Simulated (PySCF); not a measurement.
```yaml
atoms:
  - { symbol: C, position_ang: [-1.8868, -0.8046, -0.3989] }
  - { symbol: Si, position_ang: [-0.3073, -0.1692, 0.4251] }
  - { symbol: C, position_ang: [-0.0942, 1.7129, 0.2526] }
  - { symbol: N, position_ang: [0.9947, -0.9040, -0.4441] }
  - { symbol: N, position_ang: [2.3727, -0.6323, -0.2030] }
  - { symbol: H, position_ang: [-2.7581, -0.3186, 0.0262] }
  - { symbol: H, position_ang: [-1.8872, -0.6122, -1.4667] }
  - { symbol: H, position_ang: [-2.0059, -1.8734, -0.2548] }
  - { symbol: H, position_ang: [-0.3133, -0.4925, 1.8706] }
  - { symbol: H, position_ang: [-0.9289, 2.2441, 0.6999] }
  - { symbol: H, position_ang: [0.8090, 2.0600, 0.7477] }
  - { symbol: H, position_ang: [-0.0334, 2.0137, -0.7898] }
  - { symbol: H, position_ang: [0.9020, -1.8449, -0.7988] }
  - { symbol: H, position_ang: [2.5512, 0.3294, -0.4812] }
  - { symbol: H, position_ang: [2.5811, -0.7004, 0.7934] }
```

Geometry: GFN2-xTB.

Method: PySCF 2.14.0, CAM-B3LYP/def2-SVPD, SCF density, gas phase.

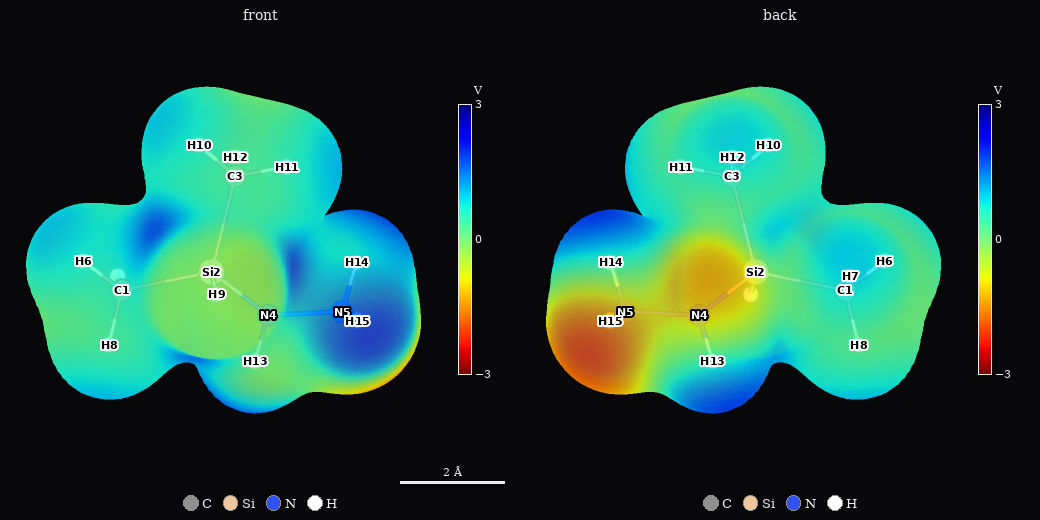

C$_{2}$H$_{10}$N$_{2}$Si (SMILES C[SiH](C)NN). The molecular electrostatic potential painted on the density surface at 0.004 e/bohr³, seen from the front and from behind; red is negative and blue positive.

### Describe the electrostatic potential map.

The most negative region (about −2.0 V) lies over N5, the most positive (about +1.9 V) over H13, H14 and H15. N5 is a likely acceptor of a hydrogen bond.

Timing: the TDDFT CAM-B3LYP/def2-SVPD run behind this (15 atoms in its input) took 34 s on one thread of Arm Neoverse V1, with a peak memory of 0.8 GiB. The host was shared, so the time is rough.
